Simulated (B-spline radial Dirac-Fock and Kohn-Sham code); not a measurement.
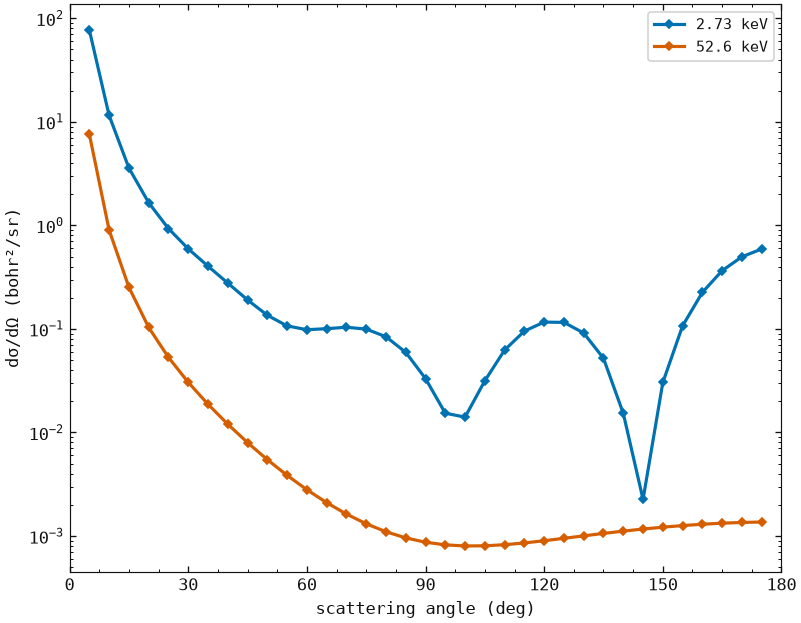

Fig. 1. Differential cross section for elastic electron scattering against angle at 2.73 keV and 52.6 keV, computed at the marked angles. The figure is for atomic Og. The calculation used Dirac partial waves in the static Dirac–Fock field with Furness–McCarthy exchange, no polarisation or absorption (a B-spline radial code).

At 2.73 keV the cross section is 77.1 bohr²/sr at 5°, 0.033 at 90° and 0.59 at 175°, with minima near 60°, 100° and 145°; the integral is 8.92 bohr². At 52.6 keV the cross section is 7.62 bohr²/sr at 5°, 8.7 × 10⁻⁴ at 90° and 0.0014 at 175°, with a minimum near 100°; the integral is 1.89 bohr².
